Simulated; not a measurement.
Below: the electronic bands of GaSb wire along [110], 24 atoms a period, H-terminated.

Method: DFT PBE, plane waves, PAW; bands of a perfect wire; PAW set soft_1. Run with cutoff 420 eV, 1×1×18 k-mesh, Fermi-Dirac occupations, smearing width 0.05 eV, PAW set soft 1. The program's warnings: k point list ram cut and xc potential rough in thin density. Spin-orbit coupling is left out.

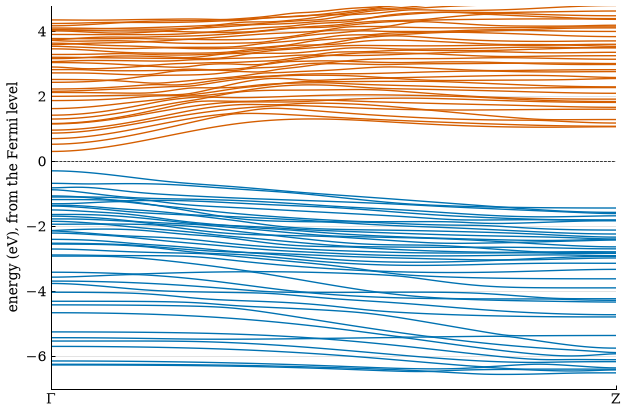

Electronic bands along the path; lines of filled and empty bands in two colours.

**Question.** Describe the result.

On this path the gap is direct, 0.60 eV, with the valence top at Γ and the conduction bottom at Γ. The 352 valence electrons fill 176 bands exactly, which allows a gap.

The electronic bands at the labelled points (eV, zero at the Fermi level; v1 is the highest filled band, c1 the lowest empty one):

```csv
point,v4,v3,v2,v1,c1,c2,c3,c4
Γ,-0.88,-0.82,-0.68,-0.30,0.30,0.52,0.69,0.86
Z,-1.68,-1.62,-1.58,-1.44,1.06,1.07,1.17,1.28
```

Measured cost: 9.2 min on 4 threads of Intel Xeon 6975P-C (Granite Rapids), shared host (SCF, bands and DOS, PBE, Ga3Sb3H4, 40 atoms, k-mesh 1×1×18, cutoff 420 eV).

[Logs are printed without paths, hosts, clocks, repeated set-up lines and the standing remarks that a program may print on its own settings, such as how far it seeks lower states.]

[Hosts, paths, dates, database ids (printed as entryN), source tags and the programs' standing remarks are cut or masked in the printed files.]
